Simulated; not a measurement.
# Calculations on CH₈AlN

### Relaxation

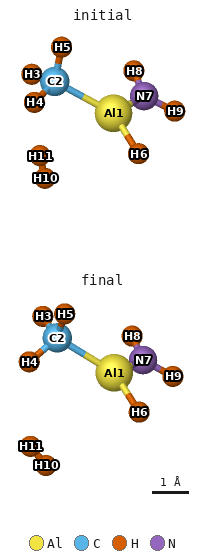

The structure of CH8AlN before (top) and after (bottom) a relaxation, at one scale.

Style: ball-and-stick. Shown at a tilt.

The run was meant to prepare an end point of a later path (reaction) calculation, from a guessed geometry; whether the relaxed structure still is that end point isn't judged here.

The calculation used RKS PBE/6-31G* in the program. Settings: no spin polarisation; force threshold 0.03 eV/Å; at most 50 steps.

Describe what moved and what it gained.

Answer. Over 15 accepted moves (18 points after the start) the energy falls by 0.128 eV. Largest force component: 1.2 eV/Å at the start, 0.028 eV/Å at the end. The line search rejected the trial steps at points 5, 9, 10 of the run, counted from 0. The forces were under the threshold at step 11 (counted from 0), but the run went on from there. The atom that moves furthest after the best rigid fit is H11 (0.79 Å). Largest moves by element: H 0.79 Å, C 0.26 Å, Al 0.16 Å, N 0.05 Å. Some distances before and after: H10–H11 0.715 → 0.751 Å. Among other motions, groups turn about Al1–C2 by about 30°.

Limits of the set-up: the start holds two separate molecules, 2.2 Å apart at their closest, whose relative position is a soft coordinate and is computed without a dispersion correction.

### Relaxation

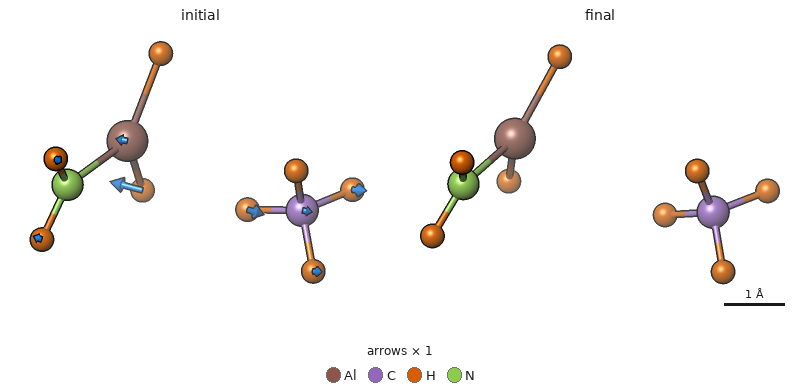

The structure of CH₈AlN before (left) and after (right) a relaxation, at one scale. The blue arrows give the displacements, at their true length.

The picture is a ball-and-stick view, seen at a tilt.

The run was meant to prepare an end point of a later path (reaction) calculation, from a guessed geometry; whether the relaxed structure still is that end point isn't judged here.

These are results of RKS PBE/6-31G* in the program, not measurements. Settings: no spin polarisation; force threshold 0.03 eV/Å; at most 50 steps.

**Describe what moved and what it gained.**

The energy falls by 3.11 kcal/mol in 5 geometry steps. Largest force component: 0.51 eV/Å at the start, 0.015 eV/Å at the end. The atom that moves furthest after the best rigid fit is an H atom (0.61 Å). Largest moves by element: H 0.61 Å, Al 0.22 Å, C 0.19 Å, N 0.08 Å. Near-neighbour distances that change, for instance: Al–H 1.572 → 1.602 Å, C–H 1.109 → 1.102 Å.

### Path

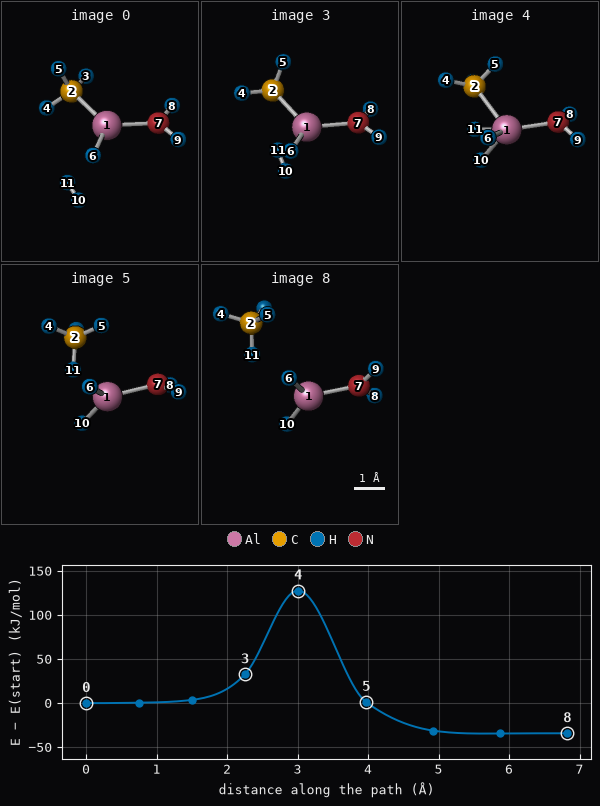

A search for the minimum-energy path of CH8AlN, made up at the start of CH6AlN and H2 by the nudged elastic band. Images are numbered from 0 (start) to 8 (end). A ball-and-stick model, seen at a tilt.

Theory: RKS PBE/6-31G* in the program. Settings: 7 movable images; climbing image; force threshold 0.05 eV/Å; iteration limit 60; starting path through a guess of the saddle point.

Describe the mechanism and the energy profile.

Answer. Breaking: Al1–C2 (1.97 → 2.15 at the top → 3.56 Å), H10–H11 (0.75 → 1.09 at the top → 2.76 Å). Forming: Al1–H10 (3.36 → 1.78 at the top → 1.60 Å), C2–H11 (3.33 → 1.49 at the top → 1.10 Å). Forward barrier 127.8 kJ/mol, backward barrier 162.0 kJ/mol, with image 4 at the top; the reaction energy is −34.3 kJ/mol. The band is converged. At the top, the vibrational analysis gives one imaginary mode (1293i cm⁻¹), as a transition state must have.

Limits of the set-up: the start holds two separate molecules, 2.8 Å apart at their closest, whose relative position is a soft coordinate and is computed without a dispersion correction.

Cost: 5.3 min on 1 thread of Arm Neoverse V1, with other jobs on the host, peak memory 0.11 GiB.
